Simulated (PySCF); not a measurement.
**C5H11NOS: density, localisation and related maps**

| atom | x (Å) | y (Å) | z (Å) |
| --- | --- | --- | --- |
| C | 2.8911 | -0.0621 | -0.5014 |
| C | 1.5015 | 0.4283 | -0.1455 |
| S | 0.3581 | -1.0326 | -0.1084 |
| O | 0.7588 | -1.8169 | 1.0579 |
| C | -1.1693 | -0.0692 | 0.4710 |
| C | -2.2248 | -1.1222 | 0.7642 |
| C | -1.5554 | 0.8711 | -0.6087 |
| N | -1.4907 | 2.1254 | -0.6141 |
| H | 3.1987 | -0.8314 | 0.2041 |
| H | 3.6099 | 0.7539 | -0.4606 |
| H | 2.9023 | -0.4851 | -1.5038 |
| H | 1.1118 | 1.1219 | -0.8879 |
| H | 1.4891 | 0.8836 | 0.8435 |
| H | -0.8723 | 0.4516 | 1.3855 |
| H | -1.8068 | -1.8739 | 1.4312 |
| H | -3.0940 | -0.6735 | 1.2417 |
| H | -2.5439 | -1.6101 | -0.1545 |
| H | -1.9251 | 0.4057 | -1.5193 |
| H | -1.1490 | 2.5447 | 0.2512 |

Geometry: GFN2-xTB.

The calculation used PBE0/def2-SVPD, SCF density, gas phase in PySCF 2.14.0.

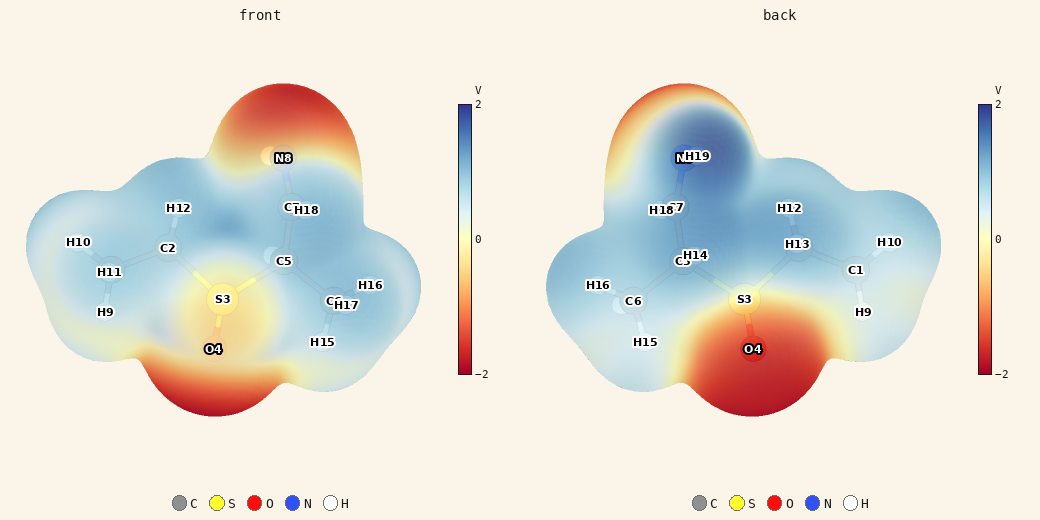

Figure 1. The electrostatic potential painted on the density surface at 0.002 e/bohr³, seen from the front and from behind; red is negative and blue positive.

Describe the electrostatic potential map.

Answer. The most negative region (about −1.9 V) lies over O4, the most positive (about +1.7 V) over H19. O4 is a likely acceptor of a hydrogen bond.

How polar is the molecule by this calculation?

Answer. Its dipole moment is 1.32 D.

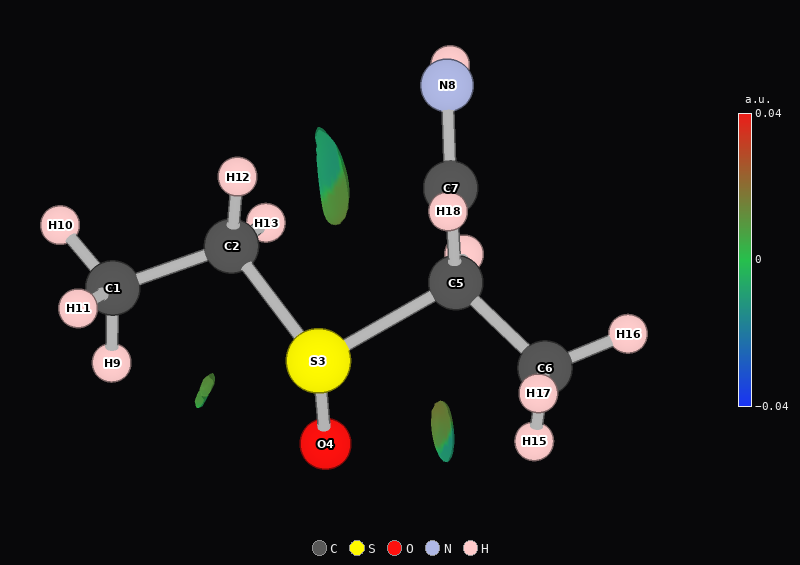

Figure 2. Non-covalent interaction (NCI) plot: the surface where the reduced density gradient is 0.5, for densities under 0.05 a.u., coloured by sign(λ₂)ρ; seen at a tilt.

What holds or crowds the atoms apart from the covalent bonds?

Answer.
- Between H12 and C2 on one side and C7 and N8 on the other: a weak contact, attractive (blue-green) on one side and crowded (olive to red) on the other
- Near H15, O4 and C6: mostly steric crowding (olive to red)
- Near H9, O4 and C1: mostly steric crowding (olive to red)

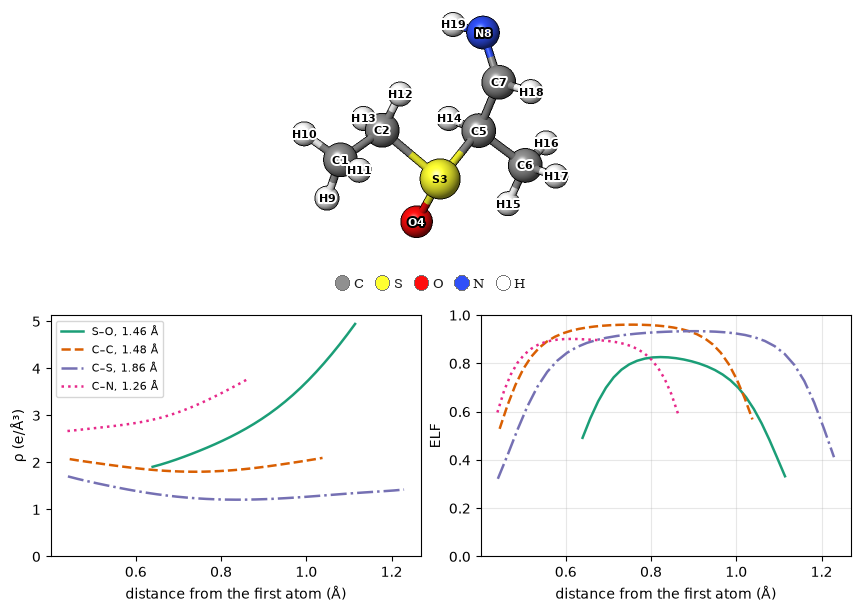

Figure 3. Electron density and ELF along straight lines between neighbouring atoms. The curves leave out the atomic cores. The structure is drawn too.

What can be read from the curves?

Answer. S–O (1.46 Å): ρ at the midpoint is about 2.2 e/Å³; the ELF peaks at about 0.85 between the atoms; a polar covalent bond.
C–C (1.48 Å): the density is about 1.8 e/Å³ at the midpoint; the ELF peaks at about 0.95 between the atoms; a shared electron pair.
C–S (1.86 Å): ρ at the midpoint is about 1.2 e/Å³; the ELF peaks at about 0.95 between the atoms: a covalent bond.
C–N (1.26 Å): ρ is about 2.9 e/Å³ halfway; the ELF peaks at about 0.90 between the atoms (a multiple bond).

The TDDFT PBE0/def2-SVPD run behind this (19 atoms in its input) took 91 s of wall time on one thread of Arm Neoverse V1, with a peak memory of 1 GiB. The host was shared with other jobs, which can slow a run.
